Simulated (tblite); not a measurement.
C$_{6}$H$_{11}$BN$_{2}$Si: frequency calculation

- system: C$_{6}$H$_{11}$BN$_{2}$Si
- method: GFN2-xTB harmonic vibrations, gas phase (tblite 0.8.0)

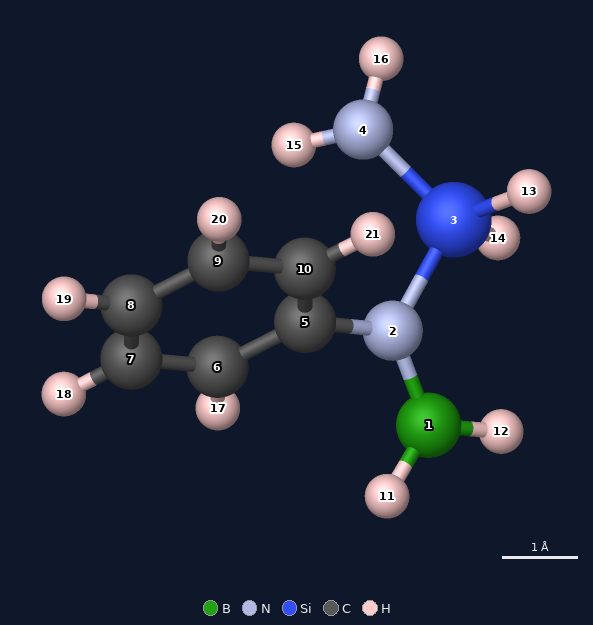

**Figure 1.** The structure (ball-and-stick view, seen at a tilt; atoms are numbered from 1 in the order of the input).

### Input file
```
{"job": {"kind": "ir", "xc": "GFN2-xTB", "basis": "xTB"}, "charge": 0, "multiplicity": 1}
B     -1.400660     2.205011     0.033821
N     -1.134784     0.835111     0.098191
Si    -2.382878    -0.387099     0.308664
N     -1.668957    -1.845464    -0.254823
C      0.202766     0.389167     0.047838
C      1.016637     0.741174    -1.024496
C      2.329342     0.309560    -1.080175
C      2.846654    -0.483708    -0.069928
C      2.041302    -0.837357     0.999770
C      0.729196    -0.406387     1.059687
H     -0.514154     2.969859    -0.034490
H     -2.514754     2.561948     0.071738
H     -2.691694    -0.607050     1.724726
H     -3.551131     0.095730    -0.432610
H     -1.080484    -1.829880    -1.072141
H     -2.203405    -2.696320    -0.223252
H      0.606318     1.357752    -1.811248
H      2.949391     0.592788    -1.918781
H      3.870709    -0.823705    -0.114891
H      2.439634    -1.449982     1.795687
H      0.102032    -0.674207     1.896242
```

The first line tells a small driver script what to run in tblite; the rest is the geometry in Å.

Hardware: 1 CPU thread, shared host.

Command:
```bash
OMP_NUM_THREADS=1 python <driver script> task.json out
```

### What the program printed
```
mode    cm-1     km/mol
  1      46.2      0.30
  2      55.3      1.31
  3      95.4      0.33
  4     176.8      1.36
  5     187.1      1.87
  6     206.1     13.90
  7     262.0      1.85
  8     306.0      4.41
  9     367.5      0.47
 10     379.8      0.75
 11     445.9      7.16
 12     477.9     98.48
 13     478.6     62.14
 14     520.3      6.63
 15     551.1    116.74
 16     580.9     16.13
 17     593.8      9.05
 18     661.6      4.51
 19     678.5      6.60
 20     720.4    129.01
 21     768.5     35.42
 22     795.6    108.62
 23     826.6     83.92
 24     831.6    230.79
 25     851.9    146.95
 26     872.4      0.60
 27     890.9      1.31
 28     911.2    162.89
 29     924.7      0.21
 30     928.0      0.35
 31     966.4     27.42
 32    1023.2     82.48
 33    1082.1      1.02
 34    1116.1      1.52
 35    1156.8     39.63
 36    1180.2      0.17
 37    1190.8      3.71
 38    1253.7    143.98
 39    1277.7     10.81
 40    1318.7      1.30
 41    1362.1    304.56
 42    1437.4      5.84
 43    1475.5     79.31
 44    1514.4     54.91
 45    1583.4      2.26
 46    1599.0     45.76
 47    2214.1    428.99
 48    2245.0    183.65
 49    2606.8    174.41
 50    2638.9    225.62
 51    3069.4      8.11
 52    3072.8     11.71
 53    3082.3     71.08
 54    3088.5     87.56
 55    3094.8     21.32
 56    3480.6      4.21
 57    3527.7      0.12
```

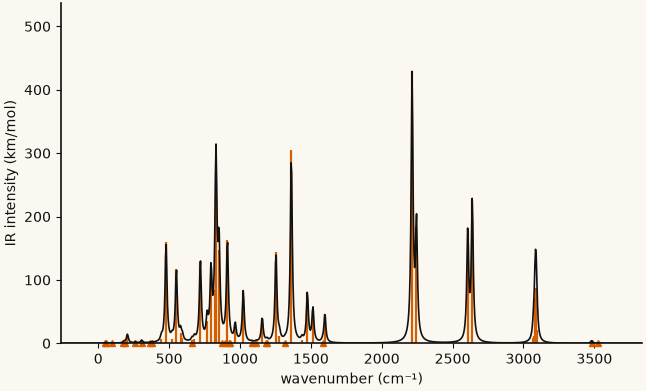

**Figure 2.** Harmonic infrared spectrum, unscaled: sticks (degenerate modes added up, dark ones marked on the axis) with a Lorentzian envelope of 16 cm⁻¹ full width, scaled to the tallest stick. 57 modes from 46 to 3528 cm⁻¹, none imaginary. The strongest line is at 2214 cm⁻¹ (429 km/mol).

### Summary

```json
{"quantity": "outcome", "value": "converged"}
{"quantity": "total energy", "value": "−743.6871 eV"}
{"quantity": "zero-point energy", "value": "98.7140 kcal/mol"}
{"quantity": "wall time", "value": "1.6 s"}
{"quantity": "peak memory", "value": "0.18 GiB"}
```

Hardware: one thread of Arm Neoverse N1. The machine was shared with other jobs.
